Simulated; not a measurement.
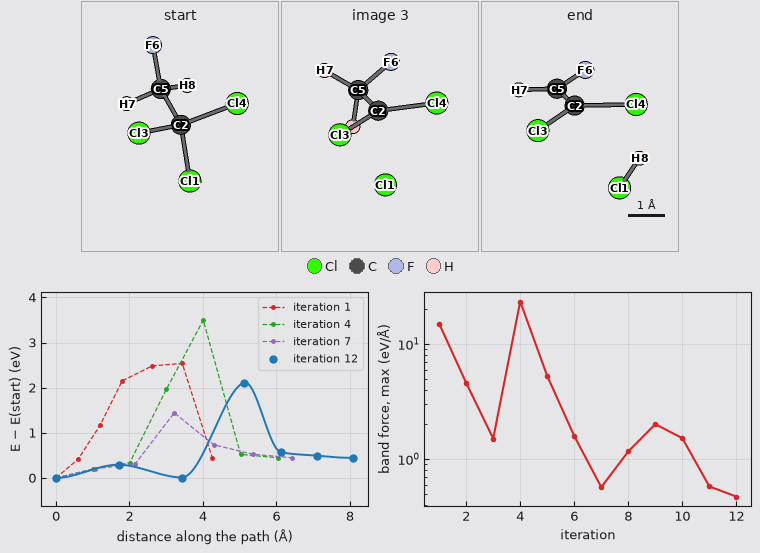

A nudged-elastic-band calculation for C2H2Cl3F. Images are numbered from 0 (start) to 6 (end). The plot follows the band through its iterations. The picture is a ball-and-stick view, seen from a free direction.

Level of theory: RKS BLYP-D4/def2-SVP. Settings: 5 movable images; climbing image; force threshold 0.5 eV/Å; iteration limit 60; starting path through a guess of the saddle point.

> Judge this run.

The run is converged, with reservations. The band converged in 12 iterations. The largest component of the band force went from 15 to 0.47 eV/Å. The climbing image converged on the top of the path. Its curvatures weren't checked. The force threshold is loose. The first iteration put the highest image at 2.54 eV. Forward barrier 2.11 eV, backward barrier 1.66 eV, with image 3 at the top; the reaction energy is +0.45 eV. The profile has 2 maxima (images 1, 3) with a dip at image 2 (+0.01 eV), so the process runs in steps.

Cost: the BLYP-D4/def2-SVP path search behind this (8 atoms in its input) took 1.8 min of wall time on 2 threads of Arm Neoverse V2, with a peak memory of 0.15 GiB. The host was shared, so the time is rough. The program was a development build.
